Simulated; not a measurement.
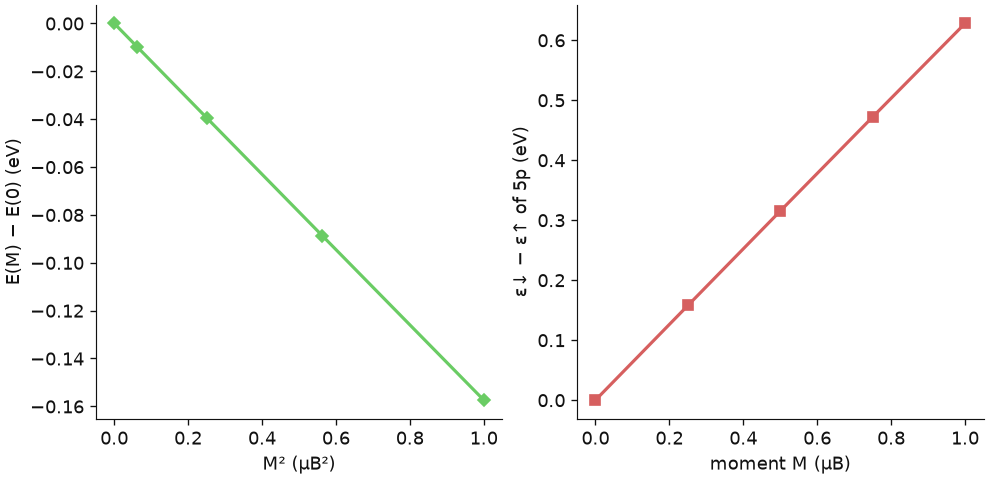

For Xe⁺ in [Kr] 4d10 5s2 5p5, the spin moment of the 5p shell is fixed at a series of values. Theory: non-relativistic Kohn-Sham, BLYP, spin-polarised, spherical densities, point nucleus (computed with the in-house radial solver). The plot shows the energy and the exchange splitting.

What is the spin-polarisation energy, and which exchange integral follows?

The energy falls with the moment, to −0.157 eV at M = 1 μB, the largest moment run; with one electron or hole in the shell the exact energy would hardly depend on M, so most of the fall is the functional's fractional-spin error. A fit E = −I M²/4 gives an exchange integral I of about 0.63 eV, and the exchange splitting grows nearly in proportion to M, to 0.628 eV (0.63 eV per μB).

Cost: 5 timed runs behind this took 0.17 s of wall time each, on one thread (processor not recorded).
